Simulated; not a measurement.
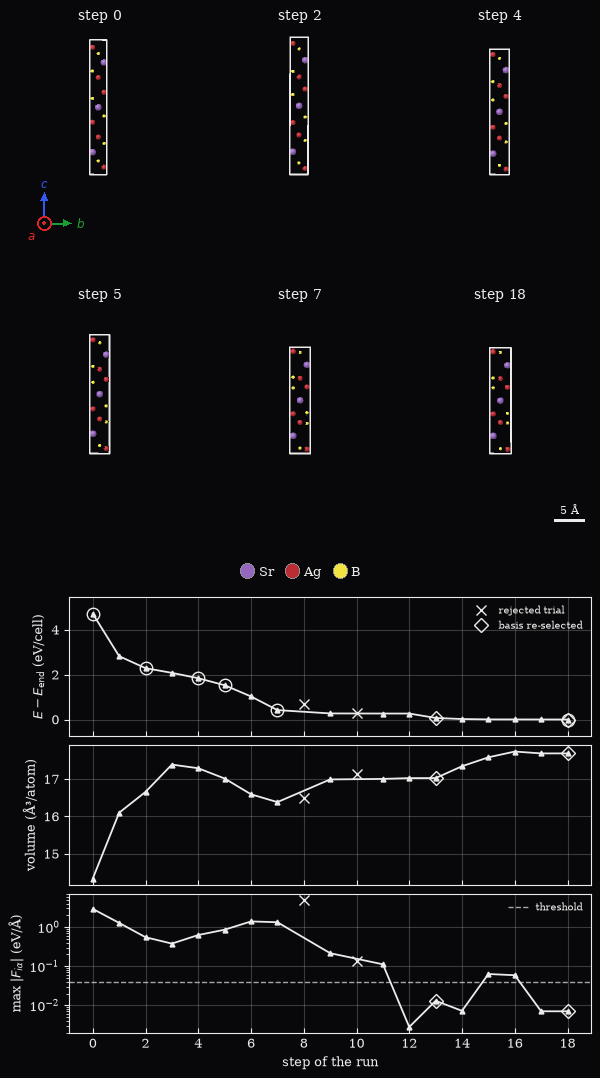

Frames of a relaxation of a crystal of SrAg₂B₂ (a generated structure, set up in C2/m) (coarse preliminary run), marked on the history of the run. A ball-and-stick model of the conventional cell (3 times the calculation's cell), seen along the a axis. Lengths and directions refer to the drawn axes.

Method: DFT PBE, scalar-relativistic, plane waves, PAW. (plane-wave cutoff 420 eV; k-point mesh 6 × 6 × 2; occupations gaussian; smearing width 0.1 eV; no spin polarisation; cell and atoms relaxed; force threshold 0.04 eV/Å; at most 70 steps)

Question: What happens along the run?

Answer: Over 14 accepted moves (18 points after the start) the energy falls by 4.713 eV per cell of the calculation. Largest force component: 2.9 eV/Å at the start, 0.0071 eV/Å at the end. The pressure goes from 26.88 to −0.01 GPa. The line search rejected the trial steps at points 8, 10 of the run, counted from 0. At 2 points the geometry stayed and the basis and grid were re-selected for the new cell (energy shift of 0.197 eV per cell of the calculation at most each time). The largest moves relative to the cell, 1.00 Å, are those of B atoms. By element the largest moves are B 1.00 Å, Ag 0.26 Å. Sr stays in place. The volume changes by +23.3 %, with a = b 3.310 → 4.137 Å (+25.0 %), c 22.692 → 17.851 Å (−21.3 %), α 90.3° → 90.5°, β 89.7° → 89.5°, γ 120.1° → 119.7°. Among the contacts that change: B–B 4.610 → 1.633 Å, Ag–Sr 5.029 → 3.698 Å, Ag–B 4.010 → 2.811 Å, Ag–B 4.044 → 2.860 Å. New near contacts form: Ag–Sr (5.03 → 3.70 Å), B–B (4.61 → 1.63 Å). Bond angles that change, for instance: Sr–Ag–B 98.0° → 134.6°, Sr–Ag–B 98.1° → 134.2°, Sr–B–Ag 171.2° → 140.2°. The space group, which depends on the tolerance, stays C2/m (No. 12). The run took 49 s on 1 thread of Intel(R) Xeon(R) Platinum 8488C (Sapphire Rapids), with other jobs on the host, peak memory 0.47 GiB. Energy changes below include the shifts from bases selected anew. From step 0 to 2: B atoms move most (0.40 Å), volume +16.2 %, energy −2.427 eV per cell of the calculation. From step 2 to 4: B atoms move most (0.23 Å), volume +3.8 %, energy −0.447 eV per cell of the calculation. From step 4 to 5: B atoms move most (0.13 Å), volume −1.6 %, energy −0.312 eV per cell of the calculation. From step 5 to 7: B atoms move most (0.30 Å), volume −3.7 %, energy −1.108 eV per cell of the calculation. From step 7 to 18: B atoms move most (0.08 Å), volume +8.0 %, energy −0.419 eV per cell of the calculation.

```csv
step,"E − E(0), meV/atom","largest force component, eV/Å","pressure, GPa","volume, Å³/atom",note
0,0.00,2.9225,26.88,14.339,
1,-378.53,1.2815,8.69,16.099,
2,-485.33,0.5519,3.72,16.656,
3,-527.13,0.3791,0.21,17.387,
4,-574.82,0.6282,-0.27,17.289,
5,-637.29,0.8592,-0.10,17.015,
6,-737.47,1.3984,0.79,16.593,
7,-858.86,1.3335,2.22,16.383,
8,-803.00,4.9369,7.41,16.500,rejected
9,-888.49,0.2158,0.18,16.990,
10,-886.94,0.1402,-1.59,17.146,rejected
11,-889.47,0.1121,0.24,17.004,
12,-889.55,0.0028,-0.03,17.026,
13,-928.88,0.0131,3.12,17.026,"same geometry, new basis"
14,-938.28,0.0073,1.52,17.343,
15,-941.67,0.0633,0.38,17.582,
16,-942.01,0.0590,-0.08,17.736,
17,-942.34,0.0071,0.01,17.687,
18,-942.67,0.0071,-0.01,17.687,"same geometry, new basis"
```

Limits of the set-up: the k-point mesh may be coarse for a cell with partly filled bands.
